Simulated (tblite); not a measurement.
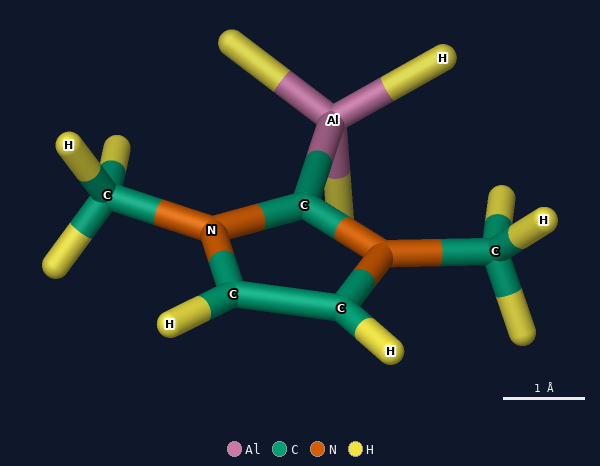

The input geometry (stick view, seen at a tilt). Sticks mark near contacts.

**Saddle-point search, with input and output: C5H11AlN2**

The run: saddle-point search of C5H11AlN2 (Al(IMe)H3). Method and program: GFN2-xTB saddle search (eigenvector following) and harmonic vibrations, gas phase (tblite 0.8.0).

**The input**
```
{"job": {"xc": "GFN2-xTB", "basis": "xTB", "kind": "saddle"}, "charge": 0, "multiplicity": 1}
Al     0.143503    -0.064664    -2.327022
C      0.066709     0.052152    -0.221729
N     -0.207195     1.080524     0.595441
C     -0.445172     2.425174     0.151906
C     -0.241708     0.661065     1.893985
C      0.020420    -0.670753     1.880401
N      0.195449    -1.019786     0.573037
C      0.431506    -2.348481     0.086529
H     -1.434001     2.757891     0.471349
H      0.305557     3.103576     0.562239
H     -0.386816     2.431683    -0.936226
H     -0.463880     1.317901     2.710366
H      0.107184    -1.371769     2.685449
H      0.563102    -2.283177    -0.993712
H      1.328020    -2.769173     0.544059
H     -0.419996    -2.992811     0.311096
H      1.287700    -1.119786    -2.637070
H      0.480632     1.402237    -2.799868
H     -1.331014    -0.591803    -2.550229
```

The first line tells a small driver script what to run in tblite; the rest is the geometry in Å.

Run as:
```bash
OMP_NUM_THREADS=1 python <driver script> task.json out
```

**Log**
```
step      E/eV     max force
  0    -632.85429   0.0529
  1    -632.85992   0.0810
  2    -632.85980   0.0656
  3    -632.85908   0.1331
  4    -632.86040   0.0432
  5    -632.86037   0.0252
  6    -632.86009   0.0193
  7    -632.86014   0.0032
lowest wavenumbers (cm-1): -95.1 53.7 129.2 130.1 176.5 183.1
```

**Trajectory as extended XYZ (Å, eV, eV/Å), 8 frames, from step=0 to step=7**
```
19
Properties=species:S:1:pos:R:3:forces:R:3 step=0 energy=-632.85429
Al    0.1435   -0.0647   -2.3270   -0.0090   0.0150  -0.0040
C     0.0667    0.0522   -0.2217    0.0080  -0.0150   0.0040
N    -0.2072    1.0805    0.5954   -0.0060  -0.0100  -0.0160
C    -0.4452    2.4252    0.1519    0.0030  -0.0070  -0.0050
C    -0.2417    0.6611    1.8940    0.0010   0.0100   0.0150
C     0.0204   -0.6708    1.8804   -0.0060  -0.0090  -0.0080
N     0.1954   -1.0198    0.5730    0.0070   0.0090   0.0100
C     0.4315   -2.3485    0.0865    0.0070  -0.0040   0.0020
H    -1.4340    2.7579    0.4713   -0.0010   0.0020  -0.0190
H     0.3056    3.1036    0.5622   -0.0010  -0.0180   0.0020
H    -0.3868    2.4317   -0.9362    0.0090  -0.0120  -0.0080
H    -0.4639    1.3179    2.7104    0.0450   0.0110  -0.0030
H     0.1072   -1.3718    2.6854   -0.0520  -0.0090  -0.0040
H     0.5631   -2.2832   -0.9937    0.0070  -0.0090   0.0040
H     1.3280   -2.7692    0.5441    0.0060  -0.0070   0.0050
H    -0.4200   -2.9928    0.3111    0.0010   0.0080   0.0140
H     1.2877   -1.1198   -2.6371    0.0050   0.0260  -0.0030
H     0.4806    1.4022   -2.7999   -0.0330   0.0280   0.0110
H    -1.3310   -0.5918   -2.5502    0.0090  -0.0090   0.0030
19
Properties=species:S:1:pos:R:3:forces:R:3 step=1 energy=-632.85992
Al    0.1091   -0.0363   -2.3263   -0.0040  -0.0040   0.0020
C     0.0965    0.0412   -0.2185    0.0000  -0.0080   0.0060
N    -0.1928    1.0715    0.5904   -0.0060  -0.0020  -0.0040
C    -0.4228    2.4128    0.1338   -0.0130   0.0370  -0.0170
C    -0.2558    0.6558    1.8892    0.0010   0.0030  -0.0060
C    -0.0010   -0.6776    1.8836   -0.0010  -0.0120  -0.0050
N     0.2046   -1.0296    0.5811    0.0030   0.0020   0.0050
C     0.4638   -2.3583    0.1053    0.0060   0.0000   0.0010
H    -1.4379    2.7306    0.3874    0.0750  -0.0160  -0.0260
H     0.2912    3.1011    0.5941   -0.0430  -0.0370  -0.0280
H    -0.2958    2.4188   -0.9510   -0.0060   0.0020   0.0690
H    -0.4805    1.3183    2.7002    0.0160   0.0040  -0.0030
H     0.0515   -1.3804    2.6907   -0.0230   0.0070  -0.0180
H     0.6185   -2.2973   -0.9724    0.0010  -0.0020   0.0100
H     1.3539   -2.7690    0.5850   -0.0060   0.0010  -0.0030
H    -0.3867   -3.0092    0.3151    0.0050   0.0050   0.0050
H     1.2205   -1.1082   -2.6883   -0.0050   0.0200   0.0030
H     0.4505    1.4354   -2.7902   -0.0160   0.0080   0.0000
H    -1.3868   -0.5197   -2.5092    0.0160  -0.0050   0.0070
19
Properties=species:S:1:pos:R:3:forces:R:3 step=2 energy=-632.85980
Al    0.0864   -0.0178   -2.3254   -0.0070  -0.0300   0.0010
C     0.1298    0.0362   -0.2164   -0.0140   0.0010   0.0460
N    -0.1881    1.0642    0.5851    0.0030  -0.0190   0.0160
C    -0.4024    2.4062    0.1230    0.0080  -0.0420   0.0200
C    -0.2894    0.6476    1.8822    0.0060   0.0040  -0.0450
C    -0.0329   -0.6855    1.8827    0.0080  -0.0270  -0.0300
N     0.2157   -1.0354    0.5858    0.0000  -0.0040   0.0200
C     0.5036   -2.3623    0.1196    0.0060   0.0060   0.0070
H    -1.4026    2.7429    0.3914   -0.0620   0.0170   0.0130
H     0.3290    3.0840    0.5623    0.0450   0.0330   0.0320
H    -0.2949    2.4038   -0.9600    0.0120  -0.0080  -0.0560
H    -0.5359    1.3099    2.6873    0.0060  -0.0040  -0.0140
H    -0.0123   -1.3908    2.6900   -0.0060   0.0240  -0.0410
H     0.6798   -2.3036   -0.9553   -0.0040   0.0040   0.0200
H     1.3899   -2.7588    0.6197   -0.0210   0.0070  -0.0120
H    -0.3419   -3.0243    0.3147    0.0130   0.0080   0.0010
H     1.1537   -1.1181   -2.7369   -0.0270   0.0280   0.0150
H     0.4473    1.4497   -2.7915   -0.0090  -0.0030  -0.0030
H    -1.4348   -0.4481   -2.4584    0.0430   0.0040   0.0110
19
Properties=species:S:1:pos:R:3:forces:R:3 step=3 energy=-632.85908
Al    0.0631   -0.0090   -2.3216   -0.0150  -0.0340  -0.0030
C     0.1557    0.0352   -0.2149   -0.0120  -0.0030   0.0400
N    -0.1823    1.0608    0.5817   -0.0010  -0.0060   0.0050
C    -0.3832    2.4039    0.1174   -0.0200   0.0650  -0.0350
C    -0.3141    0.6410    1.8748    0.0020   0.0100  -0.0380
C    -0.0560   -0.6917    1.8780    0.0070  -0.0120  -0.0350
N     0.2239   -1.0383    0.5868   -0.0030  -0.0100   0.0240
C     0.5352   -2.3626    0.1283   -0.0100   0.0140   0.0290
H    -1.4063    2.7302    0.3301    0.1220  -0.0270  -0.0250
H     0.3198    3.0851    0.6072   -0.0770  -0.0490  -0.0520
H    -0.2133    2.4087   -0.9636   -0.0230   0.0040   0.1310
H    -0.5809    1.3011    2.6755    0.0080  -0.0090  -0.0200
H    -0.0553   -1.3993    2.6826   -0.0020   0.0100  -0.0210
H     0.6936   -2.3087   -0.9479    0.0040   0.0020  -0.0340
H     1.4378   -2.7344    0.6167    0.0010   0.0040   0.0020
H    -0.2902   -3.0431    0.3427   -0.0010   0.0100   0.0020
H     1.0755   -1.1453   -2.7734   -0.0370   0.0330   0.0210
H     0.4580    1.4470   -2.7997   -0.0080  -0.0110   0.0010
H    -1.4808   -0.3805   -2.4009    0.0660   0.0090   0.0080
19
Properties=species:S:1:pos:R:3:forces:R:3 step=4 energy=-632.86040
Al    0.0765   -0.0124   -2.3222    0.0000  -0.0070   0.0010
C     0.1395    0.0350   -0.2161    0.0010   0.0000   0.0130
N    -0.1863    1.0621    0.5827    0.0010  -0.0050   0.0070
C    -0.3932    2.4049    0.1201    0.0050  -0.0250   0.0140
C    -0.3010    0.6441    1.8772    0.0010   0.0010  -0.0120
C    -0.0448   -0.6890    1.8788    0.0020  -0.0100  -0.0060
N     0.2174   -1.0375    0.5854    0.0010  -0.0040   0.0040
C     0.5175   -2.3628    0.1238    0.0010   0.0060   0.0040
H    -1.3984    2.7412    0.3722   -0.0410   0.0110   0.0080
H     0.3314    3.0819    0.5735    0.0280   0.0200   0.0210
H    -0.2677    2.4039   -0.9615    0.0090  -0.0030  -0.0390
H    -0.5554    1.3057    2.6801    0.0020   0.0000  -0.0020
H    -0.0346   -1.3956    2.6842   -0.0020   0.0100  -0.0150
H     0.6836   -2.3074   -0.9523   -0.0020   0.0030   0.0000
H     1.4129   -2.7454    0.6173   -0.0060   0.0020  -0.0040
H    -0.3170   -3.0345    0.3305    0.0000   0.0020   0.0010
H     1.1206   -1.1243   -2.7449    0.0000   0.0030   0.0010
H     0.4483    1.4501   -2.7952   -0.0060   0.0000  -0.0020
H    -1.4491   -0.4201   -2.4336    0.0070  -0.0040   0.0050
19
Properties=species:S:1:pos:R:3:forces:R:3 step=5 energy=-632.86037
Al    0.0674   -0.0117   -2.3197   -0.0050  -0.0160  -0.0030
C     0.1592    0.0370   -0.2150   -0.0080   0.0010   0.0200
N    -0.1799    1.0620    0.5814    0.0020  -0.0090   0.0070
C    -0.3854    2.4047    0.1188    0.0010   0.0110  -0.0030
C    -0.3129    0.6413    1.8733    0.0030   0.0010  -0.0150
C    -0.0552   -0.6915    1.8759    0.0030  -0.0050  -0.0140
N     0.2260   -1.0371    0.5855   -0.0040   0.0140   0.0110
C     0.5330   -2.3611    0.1261    0.0050  -0.0050  -0.0090
H    -1.4019    2.7313    0.3444    0.0120  -0.0010  -0.0040
H     0.3214    3.0865    0.5965   -0.0090  -0.0080  -0.0070
H    -0.2308    2.4087   -0.9607    0.0000   0.0020   0.0120
H    -0.5793    1.3011    2.6739    0.0020  -0.0030  -0.0070
H    -0.0566   -1.3997    2.6795   -0.0010   0.0040  -0.0090
H     0.6987   -2.3066   -0.9505   -0.0040   0.0000   0.0130
H     1.4304   -2.7385    0.6202   -0.0030  -0.0010  -0.0040
H    -0.2983   -3.0361    0.3344    0.0030  -0.0010  -0.0020
H     1.0788   -1.1459   -2.7691   -0.0150   0.0170   0.0110
H     0.4564    1.4435   -2.8016   -0.0050  -0.0030   0.0000
H    -1.4712   -0.3880   -2.3935    0.0240   0.0010   0.0020
19
Properties=species:S:1:pos:R:3:forces:R:3 step=6 energy=-632.86009
Al    0.0610   -0.0002   -2.3182   -0.0030  -0.0060  -0.0040
C     0.1648    0.0320   -0.2144   -0.0030   0.0010   0.0050
N    -0.1816    1.0570    0.5784    0.0000  -0.0030   0.0010
C    -0.3884    2.3981    0.1119    0.0000   0.0030  -0.0010
C    -0.3198    0.6379    1.8699    0.0010   0.0000  -0.0050
C    -0.0577   -0.6939    1.8760    0.0010  -0.0010  -0.0040
N     0.2313   -1.0408    0.5880   -0.0010   0.0030   0.0030
C     0.5482   -2.3644    0.1334    0.0010  -0.0010  -0.0020
H    -1.4078    2.7213    0.3279    0.0050  -0.0010  -0.0010
H     0.3116    3.0831    0.5943   -0.0030  -0.0030  -0.0020
H    -0.2245    2.4010   -0.9660    0.0000   0.0010   0.0040
H    -0.5927    1.2981    2.6679    0.0010  -0.0010  -0.0020
H    -0.0614   -1.4011    2.6803    0.0000   0.0010  -0.0020
H     0.7100   -2.3130   -0.9436   -0.0010   0.0000   0.0040
H     1.4502   -2.7322    0.6260   -0.0020   0.0010  -0.0020
H    -0.2766   -3.0458    0.3471    0.0020   0.0010  -0.0010
H     1.0252   -1.1677   -2.7812   -0.0110   0.0120   0.0060
H     0.5002    1.4437   -2.7941   -0.0040  -0.0090   0.0020
H    -1.4918   -0.3130   -2.3834    0.0190   0.0030   0.0010
19
Properties=species:S:1:pos:R:3:forces:R:3 step=7 energy=-632.86014
Al    0.0586    0.0023   -2.3172    0.0000  -0.0010  -0.0010
C     0.1676    0.0311   -0.2141    0.0000   0.0000   0.0000
N    -0.1815    1.0559    0.5776    0.0000   0.0000   0.0000
C    -0.3875    2.3969    0.1102    0.0000   0.0010   0.0000
C    -0.3230    0.6368    1.8686    0.0000   0.0000   0.0000
C    -0.0601   -0.6949    1.8755    0.0000   0.0000  -0.0010
N     0.2327   -1.0416    0.5884    0.0000   0.0000   0.0010
C     0.5529   -2.3648    0.1349    0.0000   0.0000   0.0000
H    -1.4078    2.7193    0.3221    0.0010   0.0000   0.0000
H     0.3101    3.0823    0.5951   -0.0010   0.0000   0.0000
H    -0.2195    2.3997   -0.9670    0.0000   0.0000   0.0010
H    -0.5985    1.2967    2.6658    0.0000   0.0000   0.0000
H    -0.0657   -1.4021    2.6797    0.0000   0.0000   0.0000
H     0.7123   -2.3142   -0.9424    0.0000   0.0000   0.0000
H     1.4571   -2.7292    0.6260   -0.0010   0.0000  -0.0010
H    -0.2692   -3.0486    0.3511    0.0010   0.0010   0.0000
H     1.0099   -1.1721   -2.7841   -0.0020   0.0020   0.0010
H     0.5076    1.4422   -2.7935    0.0000  -0.0020   0.0000
H    -1.4958   -0.2958   -2.3769    0.0030   0.0010   0.0000
```

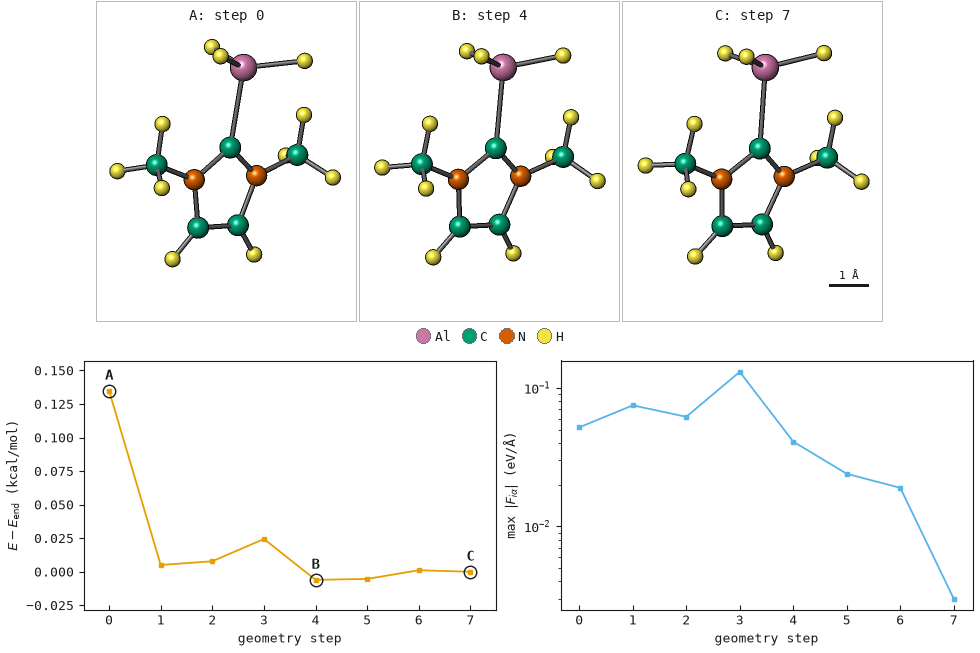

Frames of the saddle-point search (ball-and-stick view, seen at a tilt) above the curves, on which the letters mark them (steps are counted from 0).

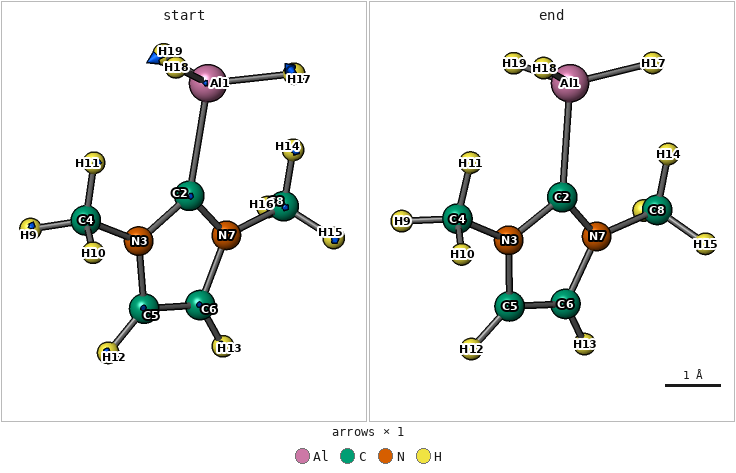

Before (left) and after (right) the saddle-point search, at one scale (ball-and-stick view, seen at a tilt). The blue arrows give the displacements, at true length. After 7 geometry steps the energy has fallen by 0.13 kcal/mol. The largest force component goes from 0.052 to 0.003 eV/Å. H19 moves most after the best rigid fit: 0.38 Å. By element the largest moves are H 0.38 Å, C 0.13 Å, Al 0.11 Å, N 0.05 Å. Distances before and after: Al1–H17 1.587 → 1.582 Å, Al1–H18 1.578 → 1.582 Å. Among the angles that change: Al1–C2–N3 131.1° → 125.9°, Al1–C2–N7 122.9° → 126.1°. (Atoms are counted from 1 in the order of the input.)

**Summary**

| quantity | value |
| --- | --- |
| outcome | converged |
| total energy | −632.8601 eV |
| point group | Cs |
| hardware | 1 CPU thread, shared host |
| wall time | 6.7 s |
| peak memory | 0.19 GiB |

Hardware used: one thread of Arm Neoverse N1. The machine was shared with other jobs.
